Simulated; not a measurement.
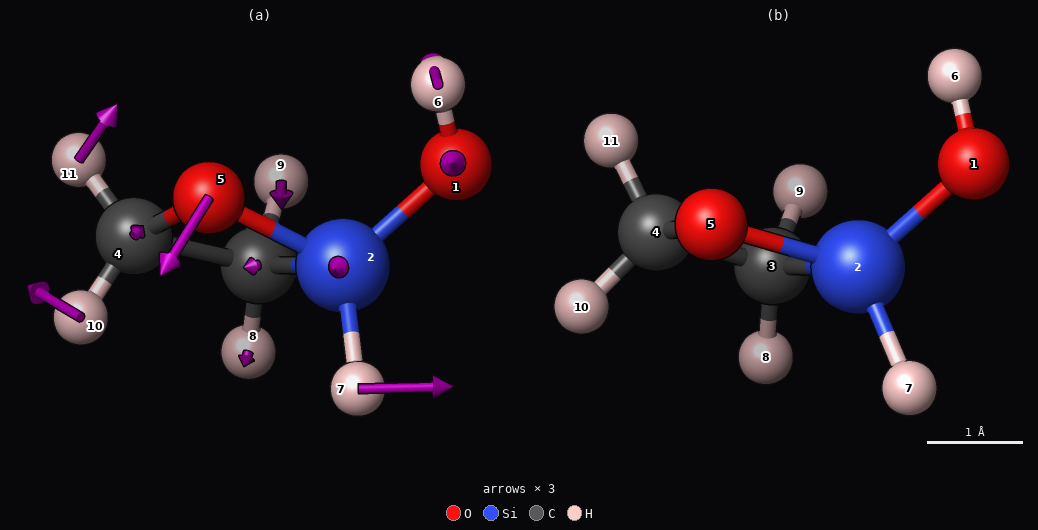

The structure of C$_{2}$H$_{6}$O$_{2}$Si (coarse preliminary run) before (left) and after (right) a relaxation, at one scale. The purple arrows give the displacements, magnified 3 times.

A ball-and-stick model, seen at a tilt.

The start comes from a force field.

Computed with RKS PBE-D4/def2-SVP. (force threshold 0.03 eV/Å; at most 200 steps)

Q: Describe what moved and what it gained.

A: The largest move after the best rigid fit is that of O5, 0.37 Å. Largest moves by element: O 0.37 Å, H 0.35 Å, Si 0.10 Å, C 0.07 Å. Near-neighbour distances that change, for instance: C3–C4 1.654 → 1.552 Å, C4–H10 1.043 → 1.112 Å, Si2–C3 1.838 → 1.897 Å, O1–Si2 1.613 → 1.670 Å. Among the angles between lasting bonds that change: O1–Si2–H7 117.3° → 102.7°, C3–C4–O5 93.7° → 102.3°, O1–Si2–O5 108.4° → 115.3°. Among other motions, torsion angles change about O1–Si2 by about 50°. The energy falls by 71.1 kJ/mol in 10 accepted moves (11 points after the start). Largest force component: 4.5 eV/Å at the start, 0.0035 eV/Å at the end. The line search rejected the trial step at point 6 of the run, counted from 0.

Timing: the run behind this (11 atoms in its input) needed 12 s on 4 threads of Arm Neoverse V2. Command: `dft run in.yaml --threads 4 --pin off --events-out ev --progress --plain --max-ram 10444MiB`. The host was shared, so the time is rough. The program was a development build.
